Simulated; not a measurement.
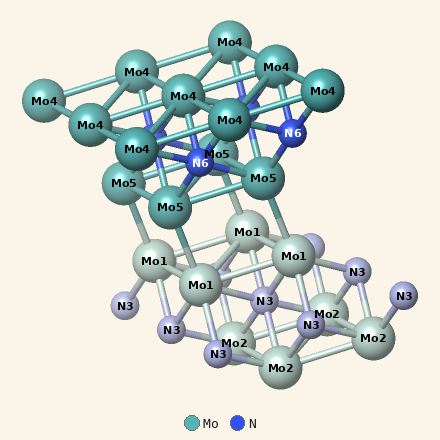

The system is a bilayer of two Mo₂N sheets of the M2X type (6 atoms in the cell); the picture shows the structure at the first grid point; the lower layer is drawn fainter. The upper layer of a bilayer is slid over the lower one; relaxed at each slide: the heights of all atoms; the origin of the map has Mo5 above Mo1. Places are given modulo a cell vector. The map is drawn in real space over the plane of the slide. Grid: 6 × 6 points; 10 points were computed and 26 follow by symmetry. All energies are given in meV/Å² relative to the lowest grid point. Method: DFT PBE+D3(BJ), scalar-relativistic, plane waves, PAW. Settings: cutoff 420 eV, k-mesh 12×12×1, gaussian smearing 0.1 eV, no spin polarisation.

Its coordinates:

```
CELL_PARAMETERS angstrom
2.77167 0.00000 0.00000
-1.38584 2.40034 0.00000
0.00000 0.00000 23.14175
ATOMIC_POSITIONS crystal
Mo 0.33333 0.66666 0.31635
Mo 0.66665 0.33333 0.19445
N 0.00000 0.00000 0.25383
Mo 0.00000 0.99998 0.55046
Mo 0.33333 0.66666 0.42856
N 0.66668 0.33333 0.49108
```

Range: slide of the upper layer along the first cell vector from 0.000 to 0.833; slide of the upper layer along the second cell vector from 0.000 to 0.833.

What landscape does the calculation give?

The lowest grid point is at (4/6, 2/6) of the cell vectors. The highest grid point, (0/6, 0/6) of the cell vectors, lies 173 meV/Å² above the lowest. On the interpolated surface the easiest way out of the lowest well to its copy in the next cell or period passes a barrier of about 53 meV/Å². Facing atoms of the upper layer at the lowest point: Mo above N of a deeper plane, the N behind them above Mo; at the highest: Mo above Mo, the N behind them above Mo. The relaxed distance between the facing planes is 2.31 Å at the lowest and 2.60 Å at the highest point.

| second ↓, first → | 0/6 | 1/6 | 2/6 | 3/6 | 4/6 | 5/6 |
| --- | --- | --- | --- | --- | --- | --- |
| 5/6 | 129 | 76 | 52 | 52 | 76 | 129 |
| 4/6 | 58 | 52 | 54 | 52 | 58 | 68 |
| 3/6 | 40 | 52 | 52 | 40 | 18 | 18 |
| 2/6 | 58 | 76 | 58 | 18 | 0 | 18 |
| 1/6 | 129 | 129 | 68 | 18 | 18 | 68 |
| 0/6 | 173 | 129 | 58 | 40 | 58 | 129 |

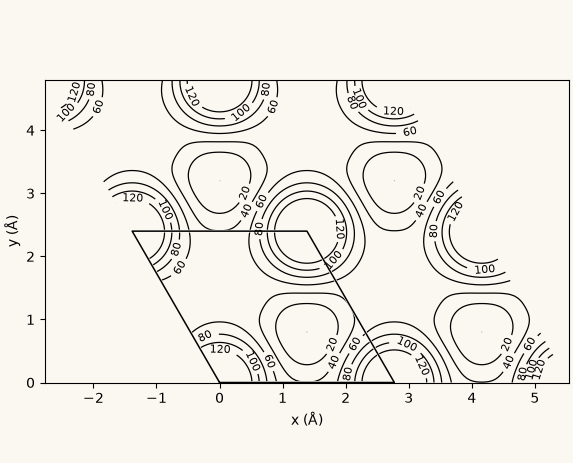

In the figure: contour lines labelled in meV/Å² (none above 120), the outline of one cell of the 2 × 2 shown. Between grid points the surface is interpolated.

Each point was launched as `dft run input.yaml --threads 2 --pin off --max-ram 6144MiB --backend cpu --events-out ev --progress --plain --runs-dir out`. The whole map (10 points run) took 15 min on 2 threads of Intel(R) Xeon(R) Platinum 8259CL CPU @ 2.50GHz (Skylake/Cascade Lake), on a shared host.

PAW datasets: the set soft_1.
